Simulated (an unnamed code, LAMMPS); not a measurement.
# Charge trapping in glassy 58SiO2-12Al2O3-15Na2O-15K2O (mol %) (84 atoms), part 2 of 4

Aim: add and remove one electron in glassy 58SiO2-12Al2O3-15Na2O-15K2O (mol %) (84 atoms), with atoms held and relaxed, and read trapping energy and localisation.

unnamed code; Kohn-Sham DFT, PBE, PAW (set soft_2), plane waves.

The cell: 15 Si, 6 Al, 8 Na, 8 K and 47 O. The quench rate of 30 K/ps is many orders above laboratory rates. The network of bonds at the start is that of the classical potential that made the cell. Sampling is at Γ alone, for a cell whose shortest periodic width is 11 Å.

So far. Step 2 (Single point at the start): The r.m.s. force at the start is 1.3 eV/Å. Step 3 (Relaxation): The relaxation converged after 19 steps, 8.16 eV below its start, with a largest force component of 0.026 eV/Å.

### 4. Single point at the relaxed geometry

One more single point at the end of the walk gives the fuller output and checks the residual forces.

Contents of input.yaml:

```yaml
crystal:
  lattice:
    - [10.53397, 0.0, 0.0]
    - [0.0, 10.53397, 0.0]
    - [0.0, 0.0, 10.53397]
  atoms:
    - { symbol: Si, position: [0.7454, 0.84577, 0.49642] }
    - { symbol: Si, position: [0.59569, 0.51769, 0.29457] }
    - { symbol: Si, position: [0.14986, 0.90803, 0.78716] }
    - { symbol: Si, position: [0.1571, 0.15899, 0.60481] }
    - { symbol: Si, position: [0.33894, 0.69094, 0.76838] }
    - { symbol: Si, position: [0.96223, 0.61066, 0.11815] }
    [... 72 atom lines left out ...]
    - { symbol: O, position: [0.78979, 0.3976, 0.61499] }
    - { symbol: O, position: [0.78648, 0.08778, 0.9882] }
    - { symbol: O, position: [0.71484, 0.53924, 0.80551] }
    - { symbol: O, position: [0.17613, 0.42141, 0.94054] }
    - { symbol: O, position: [0.17823, 0.01912, 0.6746] }
    - { symbol: O, position: [0.27189, 0.73986, 0.28957] }
kpoints:
  mp_grid: { grid: [1, 1, 1] }
hamiltonian:
  xc: pbe
scf:
  occupations: { method: fixed }
output:
  forces: true
  stress: true
  populations: true
  dos:
    method: { smearing: { sigma: 0.1 } }
    de: 0.1
    projected: { site_lists: { Al: [Al], K: [K], Na: [Na], O: [O], Si: [Si] } }
  eigenvalues: true
  write_density: true
  write_potential: true
  volumetric_format: npy
```

Run with:

```bash
> dft run input.yaml --threads 4 --pin off --max-ram 8192MiB --backend cpu --events-out ev --progress --plain --runs-dir out
```

Numbers of over 12 decimals in the logs are rounded to 6 here.

Log:

```text
[...]
Crystal: 84 atoms, lattice volume = 1168.897 Å³
Basis set: ecut = 420 eV, 22887 PW (Γ), exchange–correlation on 144×144×144 points (8 copies of the dense FFT grid, shifted against one another)
Bands: 336, of which v1, the nominal top of the filled ones, is band 252 counted from 1 (251 counted from 0)
Symmetry: 1 space group operations
[...]
k-points: 1
[...]
SCF iter   1: F=—  HF=-63721.457386 eV  |F-HF|=—  |Δ(HF+E_count)|=         —  Δρ=1.81e-3  dr2=6.46e-2  ethr=1.77e-3  ⟨swp⟩=5.0  Hψ=1184  notcnv=0  defer=80
[...]
SCF iter   9: F=-63721.453228 eV  HF=-63721.453228 eV  |F-HF|=1.55e-8  |Δ(HF+E_count)|=   7.29e-8  Δρ=1.51e-6  dr2=2.50e-8  ethr=1.98e-11  ⟨swp⟩=22.0  Hψ=3150  notcnv=0
SCF 1 converged in 9 iterations: F = -63721.453228 eV  dr2 = 2.50e-8
[...]
SCF converged after 9 iterations
Free energy (F): -63721.453228 eV
[...]
Internal energy: -63721.453228 eV  (E = F + TS)
E sigma→0 (E₀):  -63721.453228 eV
Fermi energy:    4.601083 eV
[...]
--- Forces (eV/Å), atoms counted from 1 ---
  atom   1  Si     0.00343508    -0.00241807     0.00114449
  atom   2  Si    -0.00168989     0.01190509    -0.01518157
  atom   3  Si    -0.02095026     0.00909246     0.00199107
  atom   4  Si    -0.02135488    -0.00640476    -0.01270184
  atom   5  Si     0.00038137    -0.00310084    -0.00922176
  atom   6  Si    -0.01127847     0.00144696     0.01043273
  atom   7  Si    -0.00629734     0.00823257    -0.00233428
  atom   8  Si    -0.01330813     0.00325859    -0.00127921
  atom   9  Si     0.01112156    -0.00868433     0.01046438
  atom  10  Si    -0.00227618     0.00325458    -0.00536015
  atom  11  Si    -0.02087497    -0.01643940    -0.01904944
  atom  12  Si     0.00946381    -0.01193086    -0.00335682
  atom  13  Si     0.00865198     0.00402439     0.01569528
  atom  14  Si     0.00937804    -0.00841921    -0.00988411
[...]
atom  83  O      0.00156443    -0.01361139     0.00873665
  atom  84  O     -0.00824817     0.00594951    -0.00257155
  max |Σ_I F_I| component: 4.97e-5 eV/Å
--- Stress (GPa, compression-positive) ---
        3.231340      -0.095599       1.078086
       -0.095606       1.054949      -0.245107
        1.078087      -0.245103       2.919413
  P = ⅓ Tr σ = 2.4019 GPa (24.019 kbar)
--- Band table (eV) ---
[...]
--- Löwdin populations: 84 sites ---
  site symbol       q [e]
     0     Si      2.4021
     1     Si      2.2869
     2     Si      2.3701
[...]
83      O      6.9477
  spilling = 0.009533 (of n_electrons = 504.000000)
```

Elapsed: 24 s, on 4 threads of AMD EPYC 7R43, shared host; peak memory 1.5 GiB; 84 s of CPU time.

Numbers from this run:

| Quantity | Value |
| --- | --- |
| free energy | -63721.4532 eV |
| free energy per atom | -758.5887 eV/atom |
| SCF cycles | 9 |
| pressure | 2.402 GPa |
| r.m.s. force component | 0.00749 eV/Å |
| longest force | 0.03269 eV/Å |
| Fermi energy | 4.601 eV |
| gap (highest filled to lowest empty level) | 3.013 eV |
| spilling of the projection | 0.009533 |

Löwdin charges by element (they lack the spilled electrons, 0.057 e an atom on average):

```csv
element,coordination,atoms,mean charge (e),spread,least,most
Al,all,6,1.27,0.0292,1.22,1.30
K,all,8,0.881,0.0073,0.871,0.891
Na,all,8,0.818,0.0107,0.796,0.832
O,all,47,-0.876,0.0669,-1.10,-0.785
Si,all,15,1.65,0.038,1.60,1.71
```

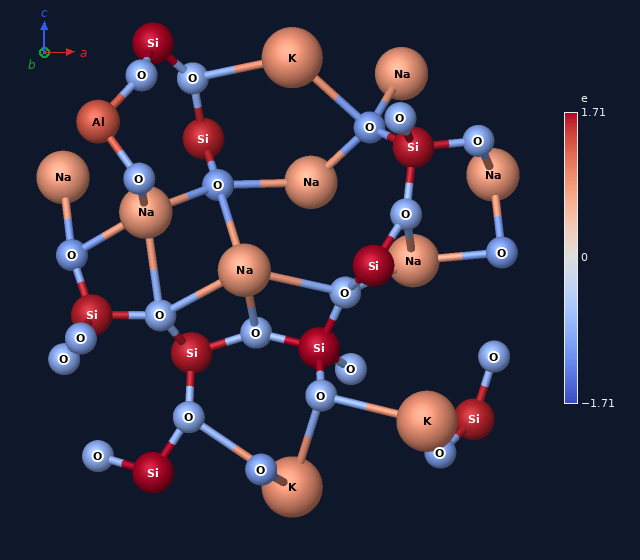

Atoms coloured by Löwdin charge. Drawn is a slice 5 Å thick, seen along the normal of the ac plane.

Density of states as counts of states in windows of 1 eV (from the Fermi level), total and the larger projections:

| from (eV) | to (eV) | total | O p | Si p |
| --- | --- | --- | --- | --- |
| -10 | -9 | 7.2 | 4.8 | 0.5 |
| -9 | -8 | 9.9 | 6.8 | 0.9 |
| -8 | -7 | 12.6 | 9.3 | 1.6 |
| -7 | -6 | 21.3 | 16.2 | 2.7 |
| -6 | -5 | 25.9 | 20.3 | 2.8 |
| -5 | -4 | 42.5 | 35.6 | 2.6 |
| -4 | -3 | 51.8 | 46.7 | 1.4 |
| -3 | -2 | 53.4 | 50.0 | 0.7 |
| -2 | -1 | 48.7 | 46.1 | 0.9 |
| -1 | 0 | 6.0 | 5.6 | 0.1 |
| 0 | 1 | 0.6 | 0.5 | 0.0 |
| 1 | 2 | 0.0 | 0.0 | 0.0 |
| 2 | 3 | 1.3 | 0.0 | 0.0 |
| 3 | 4 | 0.7 | 0.0 | 0.0 |
| 4 | 5 | 7.0 | 0.7 | 0.5 |

With fixed occupations the program's Fermi level is the highest filled level; weight inside the gap is the broadening of levels at its edges.

Between -26 and -10 eV lie 192 more states.

The stored curve holds about 472 of the 504 electrons; the rest, give or take the few that broadening carries across the Fermi level, lie in deeper levels below its range.

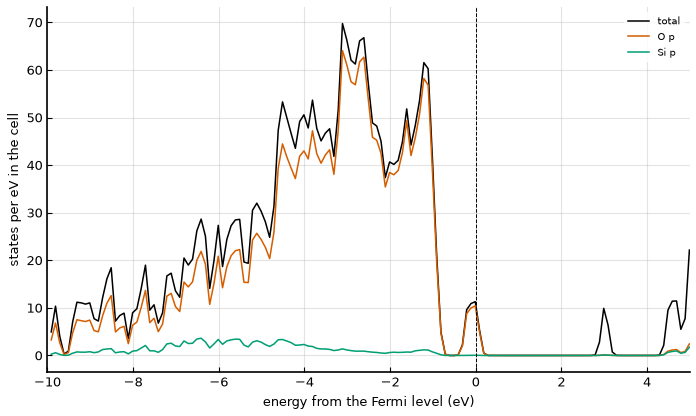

Total and projected density of states, with the broadening of the input.

The levels nearest the highest filled one (over half full), pooled over k-points and spins:

| level less the highest filled one (eV) | occupation |
| --- | --- |
| -1.08 | 2 |
| -1.05 | 2 |
| -0.978 | 2 |
| -0.920 | 2 |
| -0.176 | 2 |
| 0 | 2 |
| 3.01 | 0 |
| 4.53 | 0 |
| 4.70 | 0 |
| 4.98 | 0 |
| 5.03 | 0 |
| 5.12 | 0 |

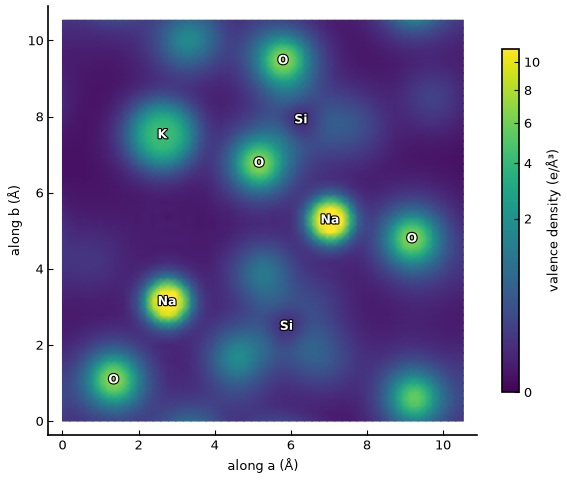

Valence density in the ab plane at fractional z = 0.496, with atoms of Si and Na and K and O within 0.2 Å of it. It is the smooth field of the valence electrons, not physical close to the nuclei. The map starts off the cell's origin, so that atoms lie inside it. The colour scale is stretched toward low values.

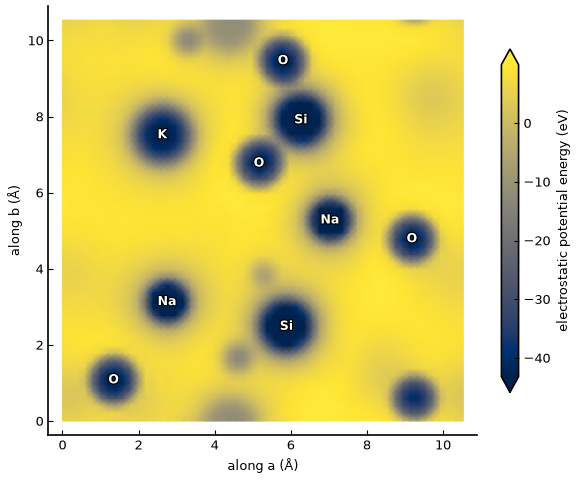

Electrostatic potential energy in the ab plane at fractional z = 0.496, with atoms of Si and Na and K and O within 0.2 Å of it. With pseudopotentials it is smooth inside the atoms' cores, unlike the true potential. The map starts off the cell's origin, so that atoms lie inside it.

Between filled and empty levels lie 3.01 eV (at Γ alone); a semilocal functional tends to put such gaps too low. In a disordered cell it changes from sample to sample, and tail or defect levels can set it. Mean Löwdin charges: Al +1.27, K +0.88, Na +0.82, O -0.88, Si +1.65 e (they miss 0.95 % of the electrons, so they add up to more than the cell's charge).

### 5. An extra electron, atoms held

The electron count changes by one with the atoms held: a vertical process, on a uniform background, with spin and a narrow Fermi–Dirac smearing. Its energy against the neutral cell hangs on the program's zero of potential.

Contents of input.yaml:

```yaml
crystal:
  lattice:
    - [10.53397, 0.0, 0.0]
    - [0.0, 10.53397, 0.0]
    - [0.0, 0.0, 10.53397]
  atoms:
    [... the 84 atom lines of step 4 ...]
total_charge: -1
kpoints:
  mp_grid: { grid: [1, 1, 1] }
hamiltonian:
  xc: pbe
scf:
  occupations: { method: fermi_dirac, width: 0.01 }
  lower_state_search: "off"
output:
  forces: true
  stress: true
  populations: true
  dos:
    method: { smearing: { sigma: 0.15 } }
    de: 0.1
    projected: { site_lists: { Al: [Al], K: [K], Na: [Na], O: [O], Si: [Si] } }
  eigenvalues: true
  write_density: true
  write_potential: true
  volumetric_format: npy
magnetization:
  spin_polarized: true
  initial_magnetization: 1
```

Log:

```text
[...]
Crystal: 84 atoms, lattice volume = 1168.897 Å³
Basis set: ecut = 420 eV, 22887 PW (Γ), exchange–correlation on 144×144×144 points (8 copies of the dense FFT grid, shifted against one another)
Bands: 337, of which v1, the nominal top of the filled ones, is band 253 counted from 1 (252 counted from 0)
Symmetry: 1 space group operations
[...]
k-points: 1
[...]
Starting moments: Σ|m| = 1 μB on 84 of 84 sites
[...]
SCF iter   1: F=—  HF=-63759.481960 eV  |F-HF|=—  |Δ(HF+E_count)|=         —  Δρ=4.25e-2 (↑4.17e-2 ↓4.25e-2)  dr2=1.26e2  dr2_m=2.29e-2  M=1.000 μB ∫|m|=1.006 μB  β_m=1.00  ethr=3.10e-3  ⟨swp⟩=6.0  Hψ=2882  notcnv=0  defer=134
[...]
spin=Collinear: Resta preconditioning applied to the charge; magnetization (m = ρ↑ − ρ↓) channel mixes plain (no charge-response kernel on spin).
SCF iter   2: F=—  HF=-63732.667688 eV  |F-HF|=—  |Δ(HF+E_count)|=         —  Δρ=2.50e-2 (↑2.49e-2 ↓2.50e-2)  dr2=5.18e1  dr2_m=2.15e-3  M=1.000 μB ∫|m|=1.032 μB  β_m=0.30  ethr=3.10e-3  ⟨swp⟩=2.5  Hψ=1259  notcnv=0  defer=160
[...]
SCF iter   8: F=—  HF=-63713.877367 eV  |F-HF|=—  |Δ(HF+E_count)|=   7.11e-3  Δρ=3.53e-4 (↑3.45e-4 ↓3.53e-4)  dr2=3.31e-3  dr2_m=3.71e-4  M=0.918 μB ∫|m|=0.940 μB  β_m=0.30  ethr=3.03e-6  ⟨swp⟩=3.0  Hψ=1044  notcnv=0  defer=156
[...]
spin-set hold released at iteration 8 (site moments contracting): the magnetisation degrees of freedom join the quasi-Newton model from the next iteration; the mixer history was flushed
SCF iter   9: F=—  HF=-63713.878813 eV  |F-HF|=—  |Δ(HF+E_count)|=   1.45e-3  Δρ=2.54e-4 (↑2.54e-4 ↓2.50e-4)  dr2=1.97e-3  dr2_m=1.94e-4  M=0.918 μB ∫|m|=0.941 μB  β_m=0.65  ethr=6.56e-7  ⟨swp⟩=2.0  Hψ=694  notcnv=0  defer=156
SCF iter  10: F=—  HF=-63713.881376 eV  |F-HF|=—  |Δ(HF+E_count)|=   2.56e-3  Δρ=7.32e-5 (↑7.32e-5 ↓6.15e-5)  dr2=2.43e-4  dr2_m=2.96e-6  M=0.910 μB ∫|m|=0.936 μB  β_m=0.66  ethr=3.90e-7  ⟨swp⟩=3.0  Hψ=1023  notcnv=0  defer=156
[...]
SCF iter  15: F=—  HF=-63713.883481 eV  |F-HF|=—  |Δ(HF+E_count)|=   5.80e-7  Δρ=2.80e-6 (↑2.80e-6 ↓2.62e-6)  dr2=3.38e-7  dr2_m=2.13e-9  M=0.889 μB ∫|m|=0.915 μB  β_m=0.84  ethr=1.49e-10  ⟨swp⟩=2.5  Hψ=1008  notcnv=0  defer=156
SCF iter  16: F=-63713.883481 eV  HF=-63713.883481 eV  |F-HF|=3.59e-8  |Δ(HF+E_count)|=   5.20e-8  Δρ=1.24e-6 (↑1.24e-6 ↓1.22e-6)  dr2=7.23e-8  dr2_m=2.38e-10  M=0.888 μB ∫|m|=0.914 μB  ethr=1.98e-11  ⟨swp⟩=21.5  Hψ=6740  notcnv=0
SCF 1 converged in 16 iterations: F = -63713.883481 eV  dr2 = 7.23e-8
[...]
SCF converged after 16 iterations
Magnetization: 0.8880 μB (252.9440 up, 252.0560 down)
Absolute magnetization: 0.9154 μB (∫|ρ↑−ρ↓|, with the PAW one-centre terms)
[...]
Per-site moments (μB) at R_I (Å): [(0.000629014, 0.654131), (0.00186129, 0.668052), (0.00125433, 0.652375), (0.00127161, 0.657289), (0.00122306, 0.664197), [...]
Free energy (F): -63713.883481 eV
[...]
Internal energy: -63713.879165 eV  (E = F + TS)
E sigma→0 (E₀):  -63713.881323 eV
Entropy (-TS):   -0.004316 eV (-0.051 meV/atom)
Fermi energy:    7.549796 eV
[...]
Σ components = -63713.883481   (vs F -63713.883481, Δ=0.00e0)
--- Forces (eV/Å), atoms counted from 1 ---
  atom   1  Si    -0.04538527    -0.03553916     0.01991856
  atom   2  Si     0.04541551     0.04808398    -0.06373126
  atom   3  Si    -0.00882510    -0.04257574    -0.03696348
  atom   4  Si     0.07716309     0.08878439     0.07235387
[...]
atom  84  O     -0.04760246     0.07739248     0.02214812
  max |Σ_I F_I| component: 8.60e-5 eV/Å
--- Stress (GPa, compression-positive) ---
        3.282300      -0.094377       1.054169
       -0.094384       1.178059      -0.242680
        1.054170      -0.242676       2.965526
  P = ⅓ Tr σ = 2.4753 GPa (24.753 kbar)
--- Band table (eV) ---
[...]
--- Löwdin populations: 84 sites ---
  site symbol       q [e]    m [muB]
     0     Si      2.4076     0.0032
     1     Si      2.2954     0.0083
     2     Si      2.3763     0.0044
[...]
83      O      6.9541     0.0031
  spilling = 0.009597 (of n_electrons = 505.000000)
```

It took 52 s on 4 threads; peak memory 2.4 GiB; 3.3 min of CPU time.

An extra electron, atoms held: the energy stands 7.57 eV above that of the reference, with a moment of 0.89 μB.

The levels nearest the highest filled one (over half full), pooled over k-points and spins:

```csv
level less the highest filled one (eV),occupation
-3.24,1
-3.07,1
-3.07,1
0,0.944
0.0565,0.056
1.43,0
1.56,0
1.68,0
```

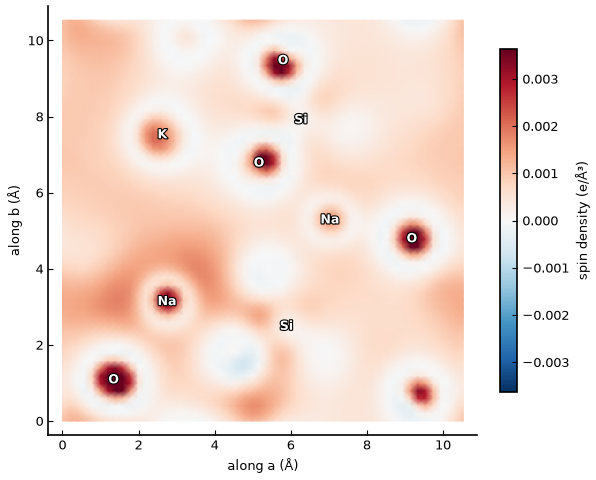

Spin density in the ab plane at fractional z = 0.496, with atoms of Si and Na and K and O within 0.2 Å of it. The map starts off the cell's origin, so that atoms lie inside it.

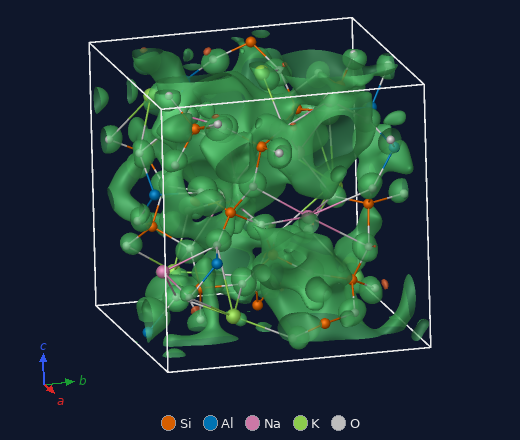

Surfaces of spin density = ±0.0011 e/Å³, which hold about 50 % of the integral of its size. The two colours are the two signs. Bonds to atoms that aren't drawn are left out.

### 6. An extra electron, atoms relaxed

The atoms now respond to the charge; the energy gained comes from screening by the atoms, from trapping if the charge localises, and from any strain left in the reference.

input.yaml, the sections that differ from step 5:

```yaml
output:
  forces: true
relax:
  f_tol: 0.05
  max_steps: 90
# crystal, total_charge, kpoints, hamiltonian, scf, magnetization: as in step 5
```

Log:

```text
[...]
Crystal: 84 atoms, lattice volume = 1168.897 Å³
Basis set: ecut = 420 eV, 22887 PW (Γ), exchange–correlation on 144×144×144 points (8 copies of the dense FFT grid, shifted against one another)
Bands: 337, of which v1, the nominal top of the filled ones, is band 253 counted from 1 (252 counted from 0)
Symmetry: 1 space group operations
[...]
k-points: 1
[...]
Starting moments: Σ|m| = 1 μB on 84 of 84 sites
[...]
SCF iter   1: F=—  HF=-63759.481960 eV  |F-HF|=—  |Δ(HF+E_count)|=         —  Δρ=4.25e-2 (↑4.17e-2 ↓4.25e-2)  dr2=1.26e2  dr2_m=2.29e-2  M=1.000 μB ∫|m|=1.006 μB  β_m=1.00  ethr=3.10e-3  ⟨swp⟩=6.0  Hψ=2882  notcnv=0  defer=134
[...]
SCF iter  13: F=-63713.883478 eV  HF=-63713.883477 eV  |F-HF|=1.01e-6  |Δ(HF+E_count)|=   8.25e-6  Δρ=7.95e-6 (↑7.95e-6 ↓6.50e-6)  dr2=2.96e-6  dr2_m=1.23e-7  M=0.893 μB ∫|m|=0.920 μB  ethr=2.15e-9  ⟨swp⟩=1.0  Hψ=1677  notcnv=0
SCF 1 converged in 13 iterations: F = -63713.883478 eV  dr2 = 2.96e-6
[...]
relax step   1: F+E_penalty+E_count = -63713.88347795 eV  Δ(F+E_penalty+E_count) = +0.000e0 eV  max|allowed force component| = 1.894e-1 eV/Å  Δτ_max = 0.0000 Å  (13 SCF iters, dr2 threshold 6.25e-5 eV, accepted)
[...]
relax step   2: F+E_penalty+E_count = -63713.89725416 eV  Δ(F+E_penalty+E_count) = -1.378e-2 eV  max|allowed force component| = 9.531e-2 eV/Å  Δτ_max = 0.0702 Å  (10 SCF iters, accepted)
[...]
relax step   3: F+E_penalty+E_count = -63713.90600024 eV  Δ(F+E_penalty+E_count) = -8.746e-3 eV  max|allowed force component| = 6.293e-2 eV/Å  Δτ_max = 0.0244 Å  (9 SCF iters, accepted)
[...]
relax step   4: F+E_penalty+E_count = -63713.89864453 eV  Δ(F+E_penalty+E_count) = +7.356e-3 eV  max|allowed force component| = 1.147e-1 eV/Å  Δτ_max = 0.0989 Å  (9 SCF iters, rejected (line search))
[...]
relax step   5: F+E_penalty+E_count = -63713.91268812 eV  Δ(F+E_penalty+E_count) = -6.688e-3 eV  max|allowed force component| = 2.454e-2 eV/Å  Δτ_max = 0.0483 Å  (9 SCF iters, accepted)
SCF converged after 9 iterations
Magnetization: 0.9786 μB (252.9893 up, 252.0107 down)
Absolute magnetization: 1.0104 μB (∫|ρ↑−ρ↓|, with the PAW one-centre terms)
[...]
Per-site moments (μB) at R_I (Å): [(0.000613143, 0.654267), (0.00196024, 0.669055), (0.00124297, 0.652842), (0.00126209, 0.657803), (0.00136295, 0.663643), [...]
Free energy (F): -63713.912688 eV
[...]
Internal energy: -63713.911503 eV  (E = F + TS)
E sigma→0 (E₀):  -63713.912096 eV
Entropy (-TS):   -0.001185 eV (-0.014 meV/atom)
Fermi energy:    7.494754 eV
[...]
--- Forces (eV/Å), atoms counted from 1 ---
  atom   1  Si    -0.00629393    -0.00415093    -0.00937902
  atom   2  Si    -0.01399198    -0.00461529    -0.00713973
  atom   3  Si     0.00084118     0.01078891     0.00476725
  atom   4  Si     0.00535844     0.00966247     0.00843148
  atom   5  Si     0.00084849     0.00220869     0.00603579
  atom   6  Si    -0.00271580    -0.00511969     0.00186325
  atom   7  Si     0.00332832    -0.01729873     0.00819770
  atom   8  Si     0.00037210     0.01694906    -0.01411651
  atom   9  Si    -0.01240688     0.00585748    -0.00199769
  atom  10  Si     0.00251471     0.01218961     0.00038906
  atom  11  Si     0.00955399    -0.01087707    -0.00210644
  atom  12  Si    -0.00057274     0.00339795     0.00155930
  atom  13  Si    -0.00646842     0.00055893     0.01890329
  atom  14  Si    -0.00170837     0.00924253    -0.00194045
[...]
atom  83  O     -0.00502497    -0.00163166    -0.00231256
  atom  84  O      0.00844040    -0.00754976    -0.00261628
  max |Σ_I F_I| component: 4.84e-5 eV/Å
--- Relaxed structure (5 steps of the walk, 4 accepted, 0 SCFs on fresh bases) ---
  F+E_penalty+E_count = -63713.91268812 eV   max|allowed force component| = 2.454e-2 eV/Å
  atoms:
    - { symbol: Si, position: [0.746224, 0.845953, 0.496607] }
    - { symbol: Si, position: [0.595590, 0.517630, 0.293932] }
    - { symbol: Si, position: [0.149394, 0.908229, 0.788298] }
    - { symbol: Si, position: [0.156501, 0.158321, 0.604940] }
[...]
- { symbol: O, position: [0.271950, 0.740118, 0.289930] }
```

It took 2.2 min on 4 threads; peak memory 2.3 GiB; 8.2 min of CPU time.

The relaxation converged after 5 steps, 0.0292 eV below its start, with a largest force component of 0.025 eV/Å.

An extra electron, atoms relaxed: the energy stands 7.54 eV above that of the reference, with a moment of 0.98 μB.

(Continued in part 3 of 4.)

[Logs are printed without paths, hosts, clocks, repeated set-up lines and the standing remarks that a program may print on its own settings, such as how far it seeks lower states.]

[Hosts, paths, dates, database ids (printed as entryN), source tags and the programs' standing remarks are cut or masked in the printed files.]
